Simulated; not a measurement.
# CH₃FOS with the probe Br-: a probe moved round a molecule

Aim: map the energy of CH₃FOS (SMILES OC(F)S) with the probe Br- over two coordinates, and find its wells, ridges and stiffness.

Program: an electronic-structure code. Level of theory: RHF/def2-SVPD. These are calculated values, not measurements.

## Step 1: Where the work starts

SMILES `OC(F)S`, 7 atoms, charge 0, spin multiplicity 1.

Atoms are counted from 1 here; the program's logs count them from 0.

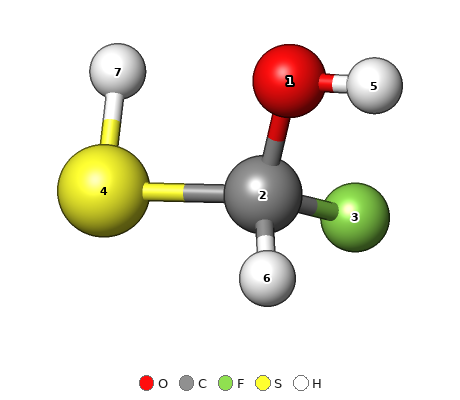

Start geometry, drawn with oxygen red, carbon grey, fluorine green, sulfur yellow, hydrogen white; atoms are numbered from 1 in the order of the file.

As a file:

| atom | x (Å) | y (Å) | z (Å) |
| --- | --- | --- | --- |
| O1 | -0.1282 | 1.1374 | -0.0955 |
| C2 | 0.2764 | -0.1351 | 0.2485 |
| F3 | 1.3057 | -0.5420 | -0.6205 |
| S4 | -1.1378 | -1.2758 | 0.1845 |
| H5 | 0.6387 | 1.7380 | -0.0347 |
| H6 | 0.7075 | -0.2080 | 1.2711 |
| H7 | -1.6012 | -0.7824 | -0.9990 |

This geometry comes from a loose relaxation at PBE in a small basis, which is not shown.

## Step 2: The minimum at this level

Contents of input.yaml:

```yaml
crystal:
  periodic: [false, false, false]
  atoms:
    - { symbol: O, position_ang: [-0.128152, 1.137391, -0.09547] }
    - { symbol: C, position_ang: [0.276362, -0.135088, 0.248536] }
    - { symbol: F, position_ang: [1.305742, -0.541971, -0.620543] }
    - { symbol: S, position_ang: [-1.137842, -1.275843, 0.184489] }
    - { symbol: H, position_ang: [0.638739, 1.738015, -0.034715] }
    - { symbol: H, position_ang: [0.70753, -0.208047, 1.27105] }
    - { symbol: H, position_ang: [-1.601179, -0.782357, -0.999047] }
basis:
  gaussian: { orbitals: def2-SVPD }
hamiltonian:
  xc: hf
output:
  forces: true
relax:
  f_tol: 0.003
  max_steps: 120
```

The run is started by

```console
$ dft run input.yaml --threads 1 --pin off --max-ram 2560MiB --backend cpu --events-out ev --progress --plain --runs-dir out
```

The program printed, cut to the lines that bear on the results:

```text
Warning: RAYON_NUM_THREADS=1 ignored (pool sized by the plan → 1); use --threads N
[...]
Functional definition: HF
[...]
1202 factors; integrals over basis functions are off by at most 3.5e-4 eV
[...]
mean field -16630.44117828 eV, -611.1574407838 hartree, gradient 1.6e-5 eV, S^2 0.000000; 0 other end points of the search recorded, 0 dependent functions left out
[...]
reference -16630.44117828 eV, -611.1574407838 hartree; 21, 21 occupied and 96, 96 virtual orbitals, 1202 factors
relax step   1: F+E_penalty+E_count = -16630.44117828 eV  Δ(F+E_penalty+E_count) = +0.000e0 eV  max|allowed force component| = 1.876e0 eV/Å  Δτ_max = 0.0000 Å  (35 SCF iters, accepted)
[...]
relax step   7: F+E_penalty+E_count = -16630.56039226 eV  Δ(F+E_penalty+E_count) = -3.194e-6 eV  max|allowed force component| = 5.221e-3 eV/Å  Δτ_max = 0.0016 Å  (27 SCF iters, accepted)
[...]
relax step   8: F+E_penalty+E_count = -16630.56039296 eV  Δ(F+E_penalty+E_count) = -6.980e-7 eV  max|allowed force component| = 8.647e-4 eV/Å  Δτ_max = 0.0002 Å  (21 SCF iters, accepted)
1202 factors; integrals over basis functions are off by at most 3.4e-4 eV
[...]
mean field -16630.56039296 eV, -611.1618218424 hartree, gradient 3.6e-5 eV, S^2 0.000000; 1 other end points of the search recorded, 0 dependent functions left out
[...]
reference -16630.56039296 eV, -611.1618218424 hartree; 21, 21 occupied and 96, 96 virtual orbitals, 1202 factors
Total energy: -16630.56039296 eV, -611.1618218424 hartree
Atom 0 at    -0.100206     1.135391    -0.066338 Å, force    -0.000028    -0.000392     0.000249 eV/Å
Atom 1 at     0.280251    -0.130220     0.247097 Å, force     0.000088     0.000865    -0.000365 eV/Å
Atom 2 at     1.261712    -0.516303    -0.606304 Å, force     0.000266    -0.000035     0.000305 eV/Å
Atom 3 at    -1.129413    -1.250650     0.174704 Å, force    -0.000541    -0.000295    -0.000006 eV/Å
Atom 4 at     0.644385     1.718205    -0.045003 Å, force     0.000206     0.000050     0.000114 eV/Å
Atom 5 at     0.697251    -0.207726     1.250082 Å, force     0.000086    -0.000006    -0.000380 eV/Å
Atom 6 at    -1.592779    -0.816596    -0.999938 Å, force    -0.000076    -0.000187     0.000083 eV/Å
Dipole moment:     0.152838     0.286455     0.143988 e Å
```

Wall time 19 s (1 thread of Arm Neoverse V2, shared host); peak memory 0.23 GiB.

Step by step:

```
step  energy from step 1 (eV)  largest force component (eV/Å)
   1                   0.0000                          1.8761
   2                  -0.1021                          0.6451
   3                  -0.1172                          0.1712
   4                  -0.1189                          0.0534
   5                  -0.1192                          0.0223
   6                  -0.1192                          0.0097
   7                  -0.1192                          0.0052
   8                  -0.1192                          0.0009
```

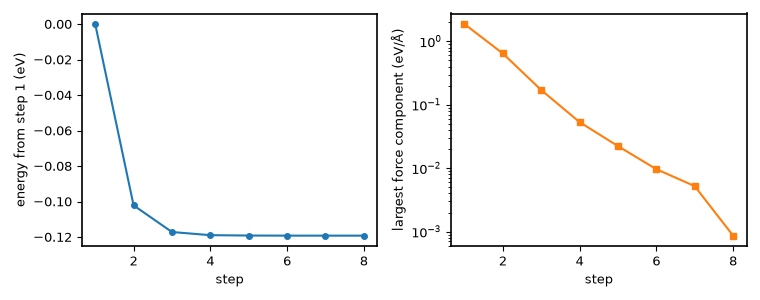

Energy and force, step by step.

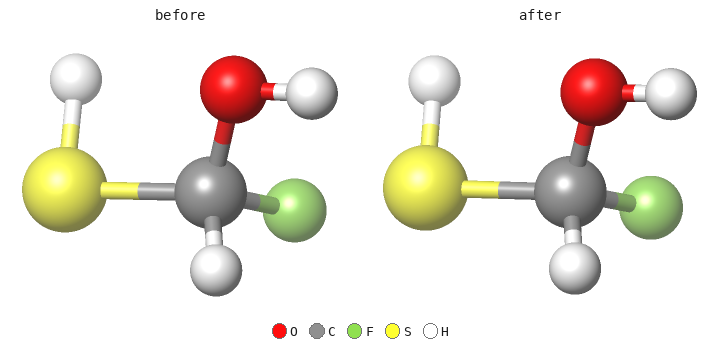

The geometry before (left) and after (right).

Bonds that changed most:

| bond | before (Å) | after (Å) | change (Å) |
| --- | --- | --- | --- |
| C2–F3 | 1.407 | 1.357 | -0.051 |
| O1–H5 | 0.976 | 0.946 | -0.030 |
| S4–H7 | 1.363 | 1.335 | -0.028 |
| C2–H6 | 1.112 | 1.089 | -0.023 |
| O1–C2 | 1.379 | 1.358 | -0.021 |
| C2–S4 | 1.818 | 1.802 | -0.016 |

## Step 3: The part Br− alone

Contents of input.yaml:

```yaml
crystal:
  periodic: [false, false, false]
  atoms:
    - { symbol: Br, position_ang: [0.0, 0.0, 0.0] }
total_charge: -1
basis:
  gaussian: { orbitals: def2-SVPD }
hamiltonian:
  xc: hf
```

The run is started by

```console
$ dft run input.yaml --threads 1 --pin off --max-ram 2560MiB --backend cpu --events-out ev --progress --plain --runs-dir out
```

The program printed:

```text
Warning: RAYON_NUM_THREADS=1 ignored (pool sized by the plan → 1); use --threads N
Engine: dft, aarch64-unknown-linux-gnu
[... 1 set-up line as earlier in the session ...]
  exchange = exact_x
  correlation = 0
276 factors; integrals over basis functions are off by at most 5.7e-5 eV
mean field evaluation 1: about -69992.2971 eV, gradient 1.3e1 eV
mean field evaluation 2: about -69992.3068 eV, gradient 1.3e1 eV
mean field evaluation 4: about -69992.5089 eV, gradient 2.7e-1 eV
mean field evaluation 8: about -69992.5098 eV, gradient 5.6e-4 eV
mean field -69992.50980079 eV, -2572.1772925519 hartree, gradient 9.8e-6 eV, S^2 0.000000; 0 other end points of the search recorded, 0 dependent functions left out
reference -69992.50980079 eV, -2572.1772925519 hartree; 18, 18 occupied and 23, 23 virtual orbitals, 276 factors
Total energy: -69992.50980079 eV, -2572.1772925519 hartree
```

Wall time 0.11 s (1 thread of Arm Neoverse V2, shared host); peak memory 0.062 GiB.

## Step 4: The grid

The probe is moved over a plane parallel to the molecule's main plane, 3.68 Å above it (x and y are the axes of that plane, centred on the molecule).

- x of the probe's Br atom: 11 values from −2.85 to 2.85 Å
- y of the probe's Br atom: 11 values from −2.85 to 2.85 Å

Nothing else is relaxed (molecule and probe rigid). Energies count from molecule and probe far apart, each relaxed in its own basis (no counterpoise correction). Points are written as (first, second).

The probe Br- moves over a plane: parallel to the molecule's main plane, 3.68 Å above it. The molecule is turned into the frame of its main axes, as the inputs below show.

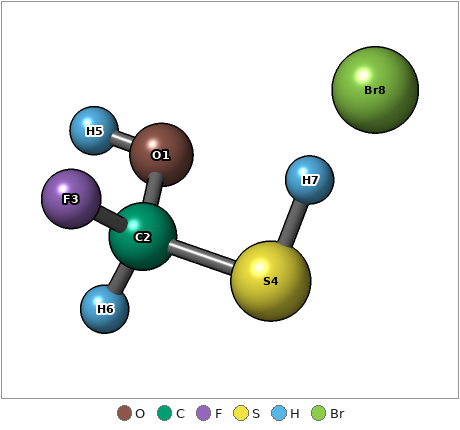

The geometry at (2.28 Å, −1.14 Å).

Below, 3 of the grid's runs; all are launched alike.

## Step 5: The run at (2.28 Å, 1.14 Å)

Contents of input.yaml:

```yaml
crystal:
  periodic: [false, false, false]
  atoms:
    - { symbol: O, position_ang: [-0.731437, 1.112599, 0.129482] }
    - { symbol: C, position_ang: [-0.124265, -0.00218, -0.353598] }
    - { symbol: F, position_ang: [-0.765882, -1.094953, 0.130958] }
    - { symbol: S, position_ang: [1.621584, -0.015466, 0.093158] }
    - { symbol: H, position_ang: [-1.65119, 1.108719, -0.090934] }
    - { symbol: H, position_ang: [-0.175564, -0.072028, -1.439124] }
    - { symbol: H, position_ang: [1.440338, 0.311529, 1.375001] }
    - { symbol: Br, position_ang: [2.28, 1.14, 3.68] }
total_charge: -1
basis:
  gaussian: { orbitals: def2-SVPD }
hamiltonian:
  xc: hf
output:
  forces: true
```

The run is started by

```console
$ dft run input.yaml --threads 1 --pin off --max-ram 2560MiB --backend cpu --events-out ev --progress --plain --runs-dir out
```

The program printed, cut to the lines that bear on the results:

```text
Warning: RAYON_NUM_THREADS=1 ignored (pool sized by the plan → 1); use --threads N
[...]
[... 1 set-up line as earlier in the session ...]
[...]
1521 factors; integrals over basis functions are off by at most 1.1e-3 eV
[...]
mean field -86623.27120525 eV, -3183.3465014309 hartree, gradient 2.3e-5 eV, S^2 0.000000; 0 other end points of the search recorded, 0 dependent functions left out
[...]
reference -86623.27120525 eV, -3183.3465014309 hartree; 39, 39 occupied and 119, 119 virtual orbitals, 1521 factors
Total energy: -86623.27120525 eV, -3183.3465014309 hartree
Atom 0 at    -0.731437     1.112599     0.129482 Å, force    -0.254706     0.093644    -0.130122 eV/Å
Atom 1 at    -0.124265    -0.002180    -0.353598 Å, force     0.656909     0.114454    -0.001991 eV/Å
Atom 2 at    -0.765882    -1.094953     0.130958 Å, force    -0.297674    -0.226141     0.005266 eV/Å
Atom 3 at     1.621584    -0.015466     0.093158 Å, force    -0.247089    -0.090694    -0.359046 eV/Å
Atom 4 at    -1.651190     1.108719    -0.090934 Å, force     0.076897    -0.034897     0.054557 eV/Å
Atom 5 at    -0.175564    -0.072028    -1.439124 Å, force    -0.148564    -0.007134    -0.049493 eV/Å
Atom 6 at     1.440338     0.311529     1.375001 Å, force     0.199762     0.150560     0.377080 eV/Å
Atom 7 at     2.280000     1.140000     3.680000 Å, force     0.014464     0.000208     0.103750 eV/Å
Dipole moment:    -1.195250    -0.342829    -1.784059 e Å
```

Wall time 4.7 s (1 thread of Arm Neoverse V2, shared host); peak memory 0.39 GiB.

On the map this point reads −201 meV.

## Step 6: Grid point (2.28 Å, −1.14 Å)

Edit input.yaml of step 5 so:

```diff
@@ -10,3 +10,3 @@
     - { symbol: H, position_ang: [1.440338, 0.311529, 1.375001] }
-    - { symbol: Br, position_ang: [2.28, 1.14, 3.68] }
+    - { symbol: Br, position_ang: [2.28, -1.14, 3.68] }
 total_charge: -1
```

The run is started by

```console
$ dft run input.yaml --threads 1 --pin off --max-ram 2560MiB --backend cpu --events-out ev --progress --plain --runs-dir out
```

The program printed, cut to the lines that bear on the results:

```text
Warning: RAYON_NUM_THREADS=1 ignored (pool sized by the plan → 1); use --threads N
[...]
[... 1 set-up line as earlier in the session ...]
[...]
1521 factors; integrals over basis functions are off by at most 1.1e-3 eV
[...]
mean field -86623.14950201 eV, -3183.3420289194 hartree, gradient 2.7e-5 eV, S^2 0.000000; 0 other end points of the search recorded, 0 dependent functions left out
[...]
reference -86623.14950201 eV, -3183.3420289194 hartree; 39, 39 occupied and 119, 119 virtual orbitals, 1521 factors
Total energy: -86623.14950201 eV, -3183.3420289194 hartree
Atom 0 at    -0.731437     1.112599     0.129482 Å, force    -0.318004     0.238305    -0.078590 eV/Å
Atom 1 at    -0.124265    -0.002180    -0.353598 Å, force     0.625597    -0.085019     0.070236 eV/Å
Atom 2 at    -0.765882    -1.094953     0.130958 Å, force    -0.199248    -0.034262    -0.077855 eV/Å
Atom 3 at     1.621584    -0.015466     0.093158 Å, force    -0.228258     0.126537    -0.250203 eV/Å
Atom 4 at    -1.651190     1.108719    -0.090934 Å, force     0.067347    -0.058918     0.059641 eV/Å
Atom 5 at    -0.175564    -0.072028    -1.439124 Å, force    -0.124608     0.003470    -0.046811 eV/Å
Atom 6 at     1.440338     0.311529     1.375001 Å, force     0.137275    -0.257887     0.179987 eV/Å
Atom 7 at     2.280000    -1.140000     3.680000 Å, force     0.039899     0.067774     0.143596 eV/Å
Dipole moment:    -1.220732     0.654101    -1.864339 e Å
```

Wall time 4.8 s (1 thread of Arm Neoverse V2, shared host); peak memory 0.39 GiB.

That is −79 meV from the zero.

## Step 7: Grid point (−0.57 Å, −1.71 Å)

Edit input.yaml of step 6 so:

```diff
@@ -10,3 +10,3 @@
     - { symbol: H, position_ang: [1.440338, 0.311529, 1.375001] }
-    - { symbol: Br, position_ang: [2.28, -1.14, 3.68] }
+    - { symbol: Br, position_ang: [-0.57, -1.71, 3.68] }
 total_charge: -1
```

The run is started by

```console
$ dft run input.yaml --threads 1 --pin off --max-ram 2560MiB --backend cpu --events-out ev --progress --plain --runs-dir out
```

The program printed, cut to the lines that bear on the results:

```text
Warning: RAYON_NUM_THREADS=1 ignored (pool sized by the plan → 1); use --threads N
[...]
[... 1 set-up line as earlier in the session ...]
[...]
1521 factors; integrals over basis functions are off by at most 1.1e-3 eV
[...]
mean field -86622.98133447 eV, -3183.3358488761 hartree, gradient 2.8e-5 eV, S^2 0.000000; 0 other end points of the search recorded, 0 dependent functions left out
[...]
reference -86622.98133447 eV, -3183.3358488761 hartree; 39, 39 occupied and 119, 119 virtual orbitals, 1521 factors
Total energy: -86622.98133447 eV, -3183.3358488761 hartree
Atom 0 at    -0.731437     1.112599     0.129482 Å, force    -0.002216     0.269642    -0.250737 eV/Å
Atom 1 at    -0.124265    -0.002180    -0.353598 Å, force    -0.247069    -0.528811     0.442521 eV/Å
Atom 2 at    -0.765882    -1.094953     0.130958 Å, force     0.195787     0.361358    -0.458554 eV/Å
Atom 3 at     1.621584    -0.015466     0.093158 Å, force     0.015327     0.131967    -0.056757 eV/Å
Atom 4 at    -1.651190     1.108719    -0.090934 Å, force     0.044086    -0.131379     0.151605 eV/Å
Atom 5 at    -0.175564    -0.072028    -1.439124 Å, force    -0.002790     0.026110    -0.071279 eV/Å
Atom 6 at     1.440338     0.311529     1.375001 Å, force    -0.042930    -0.169346     0.094746 eV/Å
Atom 7 at    -0.570000    -1.710000     3.680000 Å, force     0.039805     0.040458     0.148454 eV/Å
Dipole moment:     0.121784     0.978116    -1.992898 e Å
```

It took 4.8 s on 1 thread of Arm Neoverse V2, shared host; peak memory 0.4 GiB.

Energy on the map's scale: 89 meV.

## Step 8: The map

121 points were computed. Energies in meV, from molecule and probe far apart, each relaxed in its own basis (no counterpoise correction):

| y of the probe's Br atom (Å) ↓, x of the probe's Br atom (Å) → | −2.85 | −2.28 | −1.71 | −1.14 | −0.57 | 0.00 | 0.57 | 1.14 | 1.71 | 2.28 | 2.85 |
| --- | --- | --- | --- | --- | --- | --- | --- | --- | --- | --- | --- |
| 2.85 | −58 | −37 | −14 | 2 | 3 | −13 | −38 | −64 | −81 | −86 | −81 |
| 2.28 | −60 | −35 | −9 | 7 | 1 | −30 | −72 | −110 | −132 | −137 | −127 |
| 1.71 | −57 | −29 | 0 | 13 | −4 | −50 | −107 | −151 | −176 | −183 | −171 |
| 1.14 | −49 | −20 | 8 | 17 | −11 | −67 | −125 | −163 | −186 | −201 | −198 |
| 0.57 | −34 | −6 | 17 | 20 | −13 | −70 | −116 | −138 | −156 | −184 | −198 |
| 0.00 | −14 | 12 | 32 | 31 | −2 | −53 | −87 | −98 | −114 | −149 | −175 |
| −0.57 | 10 | 35 | 54 | 54 | 25 | −19 | −52 | −66 | −83 | −115 | −139 |
| −1.14 | 33 | 58 | 78 | 81 | 60 | 22 | −12 | −35 | −55 | −79 | −95 |
| −1.71 | 52 | 76 | 96 | 102 | 89 | 60 | 28 | 2 | −19 | −38 | −49 |
| −2.28 | 65 | 87 | 105 | 112 | 106 | 86 | 62 | 39 | 20 | 4 | −5 |
| −2.85 | 72 | 90 | 106 | 114 | 113 | 101 | 85 | 67 | 52 | 38 | 29 |

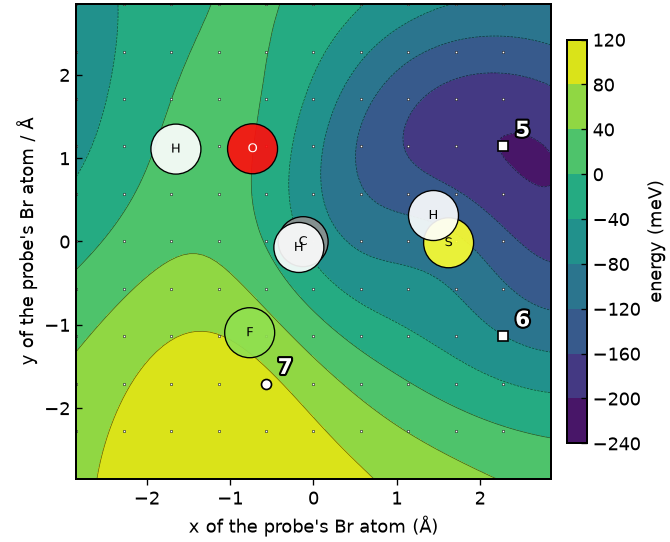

The map; numbers mark the steps of this session that print a point's run. The picture shows filled contours, dots at the grid points, labelled circles for the molecule's atoms, projected on the plane. Between grid points the surface is interpolated.

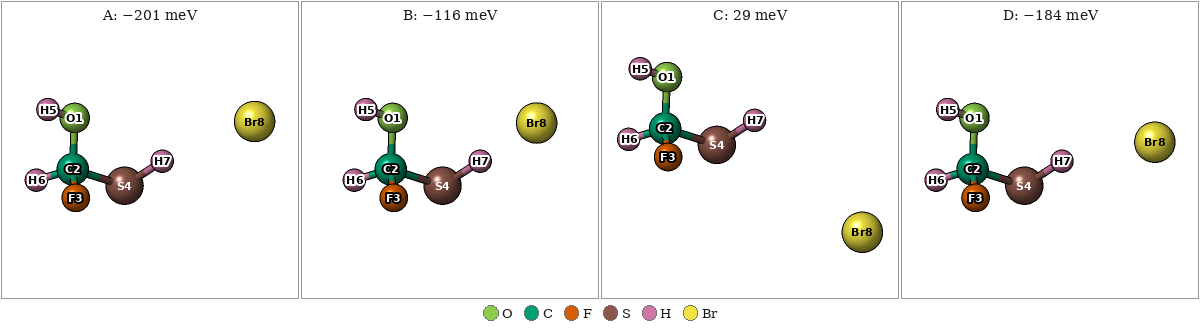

Structures on the grid, at one scale: A at (2.28 Å, 1.14 Å); B at (0.57 Å, 0.57 Å); C at (2.85 Å, −2.85 Å); D at (2.28 Å, 0.57 Å).

The largest force on an atom (eV/Å) at each point:

| y of the probe's Br atom (Å) ↓, x of the probe's Br atom (Å) → | −2.85 | −2.28 | −1.71 | −1.14 | −0.57 | 0.00 | 0.57 | 1.14 | 1.71 | 2.28 | 2.85 |
| --- | --- | --- | --- | --- | --- | --- | --- | --- | --- | --- | --- |
| 2.85 | 0.64 | 0.68 | 0.69 | 0.67 | 0.60 | 0.53 | 0.47 | 0.44 | 0.44 | 0.45 | 0.46 |
| 2.28 | 0.68 | 0.73 | 0.75 | 0.73 | 0.66 | 0.55 | 0.47 | 0.46 | 0.48 | 0.51 | 0.53 |
| 1.71 | 0.70 | 0.76 | 0.79 | 0.78 | 0.70 | 0.57 | 0.45 | 0.48 | 0.54 | 0.59 | 0.60 |
| 1.14 | 0.70 | 0.75 | 0.79 | 0.78 | 0.69 | 0.56 | 0.49 | 0.59 | 0.61 | 0.67 | 0.68 |
| 0.57 | 0.70 | 0.73 | 0.74 | 0.72 | 0.65 | 0.53 | 0.58 | 0.79 | 0.78 | 0.73 | 0.73 |
| 0.00 | 0.72 | 0.74 | 0.73 | 0.67 | 0.56 | 0.47 | 0.60 | 0.81 | 0.79 | 0.74 | 0.74 |
| −0.57 | 0.73 | 0.77 | 0.77 | 0.72 | 0.62 | 0.50 | 0.48 | 0.63 | 0.63 | 0.70 | 0.71 |
| −1.14 | 0.74 | 0.79 | 0.80 | 0.77 | 0.69 | 0.58 | 0.51 | 0.52 | 0.58 | 0.64 | 0.65 |
| −1.71 | 0.74 | 0.79 | 0.81 | 0.79 | 0.73 | 0.64 | 0.56 | 0.52 | 0.54 | 0.57 | 0.59 |
| −2.28 | 0.73 | 0.78 | 0.80 | 0.79 | 0.74 | 0.66 | 0.58 | 0.52 | 0.50 | 0.51 | 0.52 |
| −2.85 | 0.69 | 0.74 | 0.76 | 0.75 | 0.71 | 0.65 | 0.57 | 0.51 | 0.48 | 0.46 | 0.46 |

## Step 9: What came out

| quantity | value |
| --- | --- |
| lowest point | (2.28 Å, 1.14 Å) [nearest 1 H at 2.59 Å], −201 meV |
| highest computed point | (−1.14 Å, −2.85 Å), 315 meV above the lowest |
| largest force on an atom (eV/Å) | 0.44 at (1.71 Å, 2.85 Å) to 0.81 at (−1.71 Å, −1.71 Å); 0.67 at the lowest point |
| time for the whole task | 11 min on 1 thread, shared host |

**Reading.** The lowest computed point is at (2.28 Å, 1.14 Å) [nearest 1 H at 2.59 Å], −201 meV from molecule and probe far apart, each relaxed in its own basis (no counterpoise correction). The grid is coarse, so the true minimum lies between grid points and may sit elsewhere than the lowest one. It is the only kind of minimum in the scanned range. The highest computed point, (−1.14 Å, −2.85 Å) [nearest 1 F at 3.98 Å], lies 315 meV above the lowest. Near the minimum the curvatures are about 0.042 and 0.14 eV/Å² along the soft and the stiff direction. Without a counterpoise correction the wells come out somewhat too deep.
